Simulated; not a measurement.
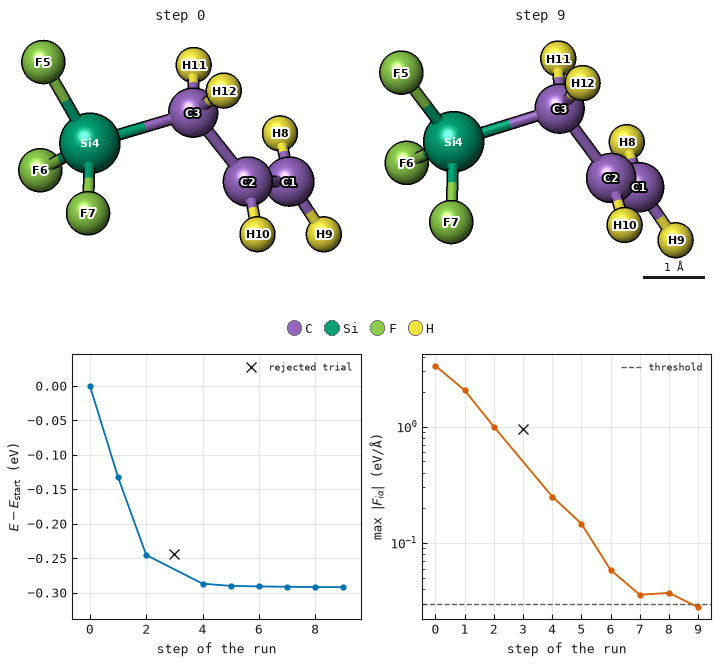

First and last geometry of a relaxation of C3H5F3Si (coarse preliminary run), with the history of the run. Style: ball-and-stick. Shown at a tilt.

The start comes from a force field.

The calculation used an electronic-structure code, RKS PBE-D4/def2-SVP.

Input
```yaml
crystal:
  periodic: [false, false, false]
  atoms:
    - {symbol: C, position_ang: [0.433900, -1.084700, 1.846500]}
    - {symbol: C, position_ang: [0.741700, -0.376900, 0.728500]}
    - {symbol: C, position_ang: [-0.042500, -0.430500, -0.590300]}
    - {symbol: Si, position_ang: [-0.576400, 1.205500, -1.250200]}
    - {symbol: F, position_ang: [-1.318400, 0.934100, -2.698500]}
    - {symbol: F, position_ang: [-1.744600, 1.821300, -0.249300]}
    - {symbol: F, position_ang: [0.597000, 2.224300, -1.400000]}
    - {symbol: H, position_ang: [-0.459100, -1.653900, 1.859600]}
    - {symbol: H, position_ang: [0.980400, -0.949900, 2.785800]}
    - {symbol: H, position_ang: [1.652400, 0.235200, 0.781300]}
    - {symbol: H, position_ang: [-0.868300, -1.121400, -0.469200]}
    - {symbol: H, position_ang: [0.680900, -0.858200, -1.310100]}
basis:
  gaussian: {orbitals: def2-SVP}
hamiltonian: {xc: pbe, dispersion: d4}
relax: {f_tol: 0.03, max_steps: 200}
```

Run as
```bash
dft run in.yaml --threads 4 --pin off --events-out ev --progress --plain --max-ram 11315MiB
```

> What do the curves and the structures tell?

It converged. The atom that moves furthest after the best rigid fit is H8 (0.29 Å). Largest moves by element: H 0.29 Å, F 0.28 Å, C 0.19 Å, Si 0.13 Å. Near-neighbour distances that change, for instance: Si4–F7 1.561 → 1.621 Å, C1–H8 1.059 → 1.103 Å, Si4–F6 1.657 → 1.619 Å, C2–C3 1.535 → 1.505 Å. Bond angles that change, for instance: C2–C3–H12 103.8° → 111.5°, Si4–C3–H11 112.7° → 108.0°, C3–Si4–F5 107.4° → 111.9°. Over 8 accepted moves (9 points after the start) the energy falls by 0.292 eV. Largest force component: 3.3 eV/Å at the start, 0.028 eV/Å at the end. The line search rejected the trial step at point 3 of the run, counted from 0. The run took 14 s on 4 threads of Arm Neoverse V2 (shared host).
